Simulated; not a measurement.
# CH$_{4}$O$_{2}$Si: what the fields show

The calculation's input:

```
crystal:
  periodic: [false, false, false]
  atoms:
    - { symbol: O, position_ang: [-1.45003, 1.16188, -0.46143] }
    - { symbol: Si, position_ang: [-0.01128, 0.71587, 0.12334] }
    - { symbol: C, position_ang: [0.51222, -1.0285, 0.40032] }
    - { symbol: O, position_ang: [0.95057, -0.25409, -0.78735] }
    - { symbol: H, position_ang: [-1.82293, 0.74937, -1.23883] }
    - { symbol: H, position_ang: [0.55516, 1.82686, 0.83157] }
    - { symbol: H, position_ang: [-0.08902, -1.87985, 0.10992] }
    - { symbol: H, position_ang: [1.35531, -1.29154, 1.02247] }
basis:
  gaussian: { orbitals: def2-SVP }
hamiltonian:
  xc: pbe0
  dispersion: d4
relax:
  f_tol: 0.02
  max_steps: 50
output:
  orbitals: {}
```

Run with:

```sh
dft run input.yaml --threads 1 --pin off --max-ram 2048MiB --backend cpu --events-out ev --progress --plain --runs-dir out
```

The fields are those of the relaxed geometry.

These are results of RKS PBE0-D4/def2-SVP, not measurements.

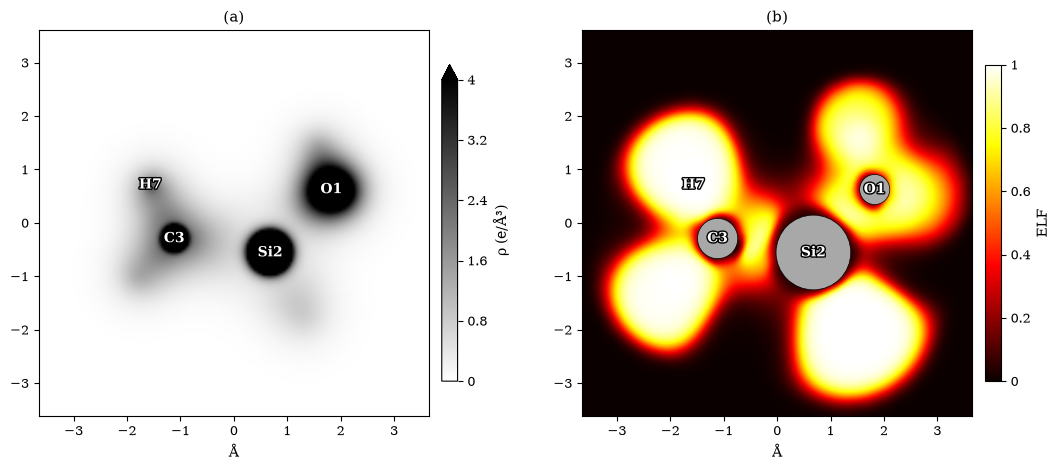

Figure 1. (a) electron density; (b) electron localisation function on the plane of atoms Si2, C3 and H7. Grey discs cover the atomic cores in the ELF map.

Read the bonding off the picture.

The section cuts through O, Si, C and H sites.
Si–O (1.65 Å): the density is about 1.1 e/Å³ at the midpoint; the ELF peaks at about 0.90 between the atoms (a shared but strongly polarised pair).
C–Si (1.81 Å): ρ at the midpoint is about 0.92 e/Å³; the ELF peaks at about 0.90 between the atoms, as expected for localised, covalent bonding.
C–H (1.10 Å): ρ at the midpoint is about 1.9 e/Å³; the ELF climbs to about 1 towards the hydrogen, as it does in any bond to H; a covalent bond by its length.
The ELF also peaks beside O1, away from the bonds: lone-pair regions.

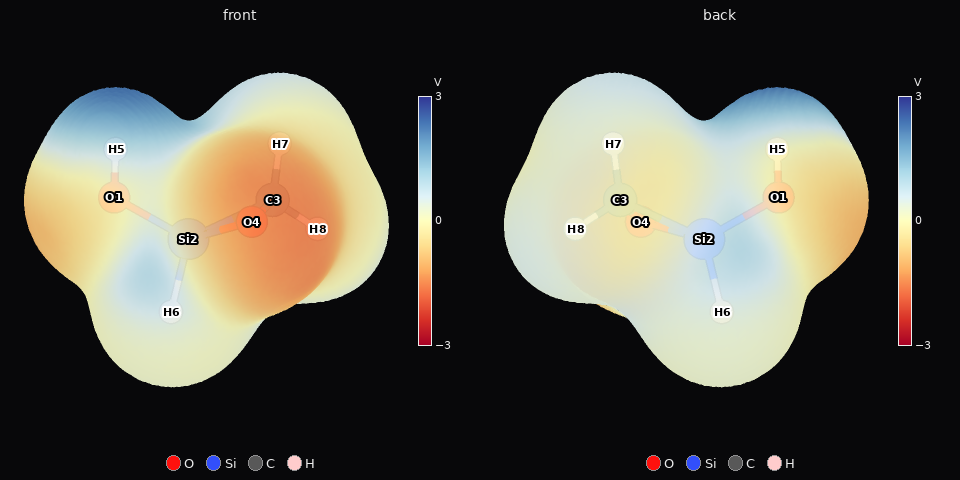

Figure 2. The electrostatic potential painted on the density surface at 0.001 e/bohr³, seen from the front and from behind; the colour scale runs from red (negative) to blue (positive).

Where is the surface potential most negative and most positive?

The most negative region (about −1.6 V) lies over O4, the most positive (about +2.3 V) over H5. O4 is a likely acceptor of a hydrogen bond.

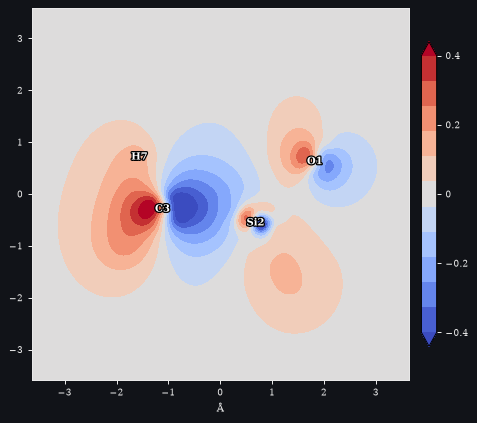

Figure 3. The HOMO on the plane of atoms O1, Si2 and C3 (values in Å⁻³ᐟ²; the overall sign is arbitrary).

What is the character of this orbital?

It lies mainly on C3 (about 30 %), O4 (about 30 %), Si2 (about 20 %) and O1 (about 10 %). Its energy is −7.32 eV.

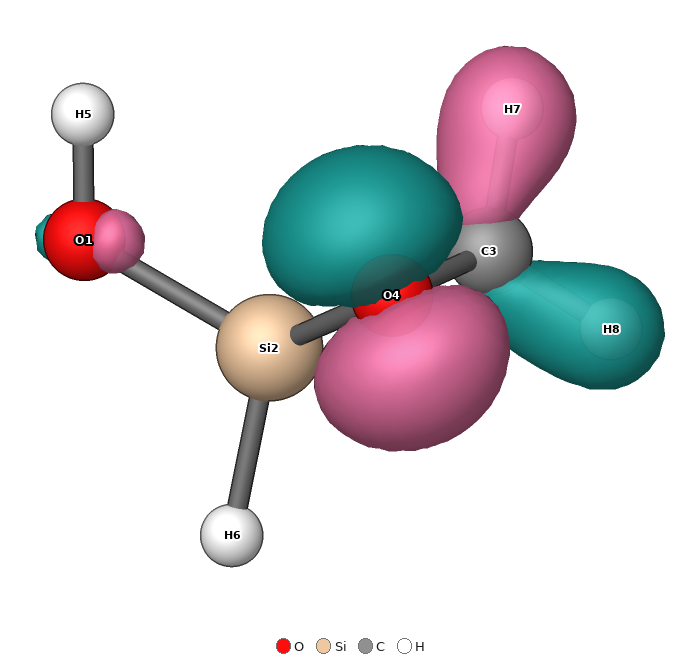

Figure 4. The HOMO−1 at ±0.2 Å⁻³ᐟ² (teal and pink are the two phases), seen across its widest extent.

Where does this orbital lie, and at what energy?

Its weight (Hirshfeld) is mainly on O4 (about 65 %), C3 (about 10 %) and H7 (about 5 %). Its energy is −8.08 eV.

Time and hardware: the PBE0-D4/def2-SVP relaxation behind this (8 atoms in its input) took 20 s (wall time) on one thread of Intel Xeon Platinum 8488C (Sapphire Rapids). The host was shared, so the time is rough. The program was a development build.
